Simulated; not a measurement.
**Geometry relaxation of CH5B2F**

System: CH5B2F, SMILES BB(C)F.
Method: RKS BHLYP/cc-pVDZ.

It belongs to a series of runs on one base structure; here: end point A relaxed.

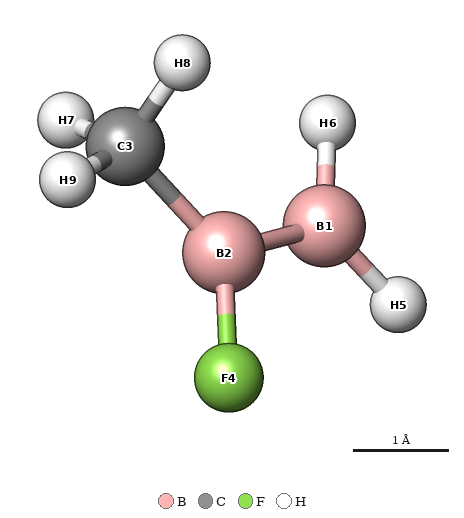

**Figure 1.** The structure as given in the input (ball-and-stick view, seen at a tilt; atoms are numbered from 1 in the order of the input). Bond lengths as drawn: B–B 1.60 Å, B–C 1.58 Å, B–F 1.49 Å, B–H 1.21 to 1.24 Å and C–H 1.05 to 1.14 Å.

Input
```yaml
crystal:
  periodic: [false, false, false]
  atoms:
    - { symbol: B, position_ang: [-0.1483, 1.2166, -0.9184] }
    - { symbol: B, position_ang: [0.3935, -0.2003, -0.413] }
    - { symbol: C, position_ang: [-0.1525, -0.8343, 0.9329] }
    - { symbol: F, position_ang: [1.4636, -0.8771, -1.2069] }
    - { symbol: H, position_ang: [0.1936, 1.7241, -1.9594] }
    - { symbol: H, position_ang: [-1.0084, 1.848, -0.2902] }
    - { symbol: H, position_ang: [-1.1879, -1.0033, 0.8904] }
    - { symbol: H, position_ang: [0.1401, -0.1317, 1.783] }
    - { symbol: H, position_ang: [0.3947, -1.7883, 1.1645] }
basis:
  gaussian: { orbitals: cc-pVDZ }
hamiltonian:
  xc: bhlyp
relax:
  f_tol: 0.015
  max_steps: 40
```

Launch command:
```bash
dft run input.yaml --threads 1 --pin off --max-ram 2048MiB --backend cpu --events-out ev --progress --plain --runs-dir out
```

Log
```
Error: YAML parse error: error: line 16 column 7: hamiltonian.xc: unknown variant `bhlyp`, expected one of `lda`, `lda-pw`, `pw92`, `pbe`, `pbesol`, `rpbe`, `revpbe`, `blyp`, `pbe0`, `revpbe0`, `b3lyp`, `b3lyp5`, `hse06`, `wpbeh`, `hiss`, `lc_wpbe`, `cam_b3lyp`, `hf`, `r2scan`, `r2scanh`, `r2scan0`, `r2scan50`
  --> <input>:16:7
   |
14 |   gaussian: { orbitals: cc-pVDZ }
15 | hamiltonian:
16 |   xc: bhlyp
   |       ^ hamiltonian.xc: unknown variant `bhlyp`, expected one of `lda`, `lda-pw`, `pw92`, `pbe`, `pbesol`, `rpbe`, `revpbe`, `blyp`, `pbe0`, `revpbe0`, `b3lyp`, `b3lyp5`, `hse06`, `wpbeh`, `hiss`, `lc_wpbe`, `cam_b3lyp`, `hf`, `r2scan`, `r2scanh`, `r2scan0`, `r2scan50`
17 | relax:
18 |   f_tol: 0.015
   |
```

Outcome

```tsv
quantity	value
outcome	refused by the program
hardware	1 CPU thread, shared host
```

Diagnosis

The program refused the input: “YAML parse error: error: line 16 column 7: hamiltonian.xc: unknown variant `bhlyp`, expected one of `lda`, `lda-pw`, `pw92`, `pbe`, `pbesol`, `rpbe`, `revpbe`, `blyp`, `pbe0`, `revpbe0`, `b3lyp`, `b3lyp5`, `hse06`, `wpbeh`, `hiss`, `lc_wpbe`, `cam_b3lyp`, `hf`, `r2scan`, `r2scanh`, `r2scan0`, `r2scan50` --> …”

Run time: the BHLYP/cc-pVDZ relaxation behind this (9 atoms in its input) lasted 0.01 s of wall time on one thread (processor not recorded). The program was a development build.
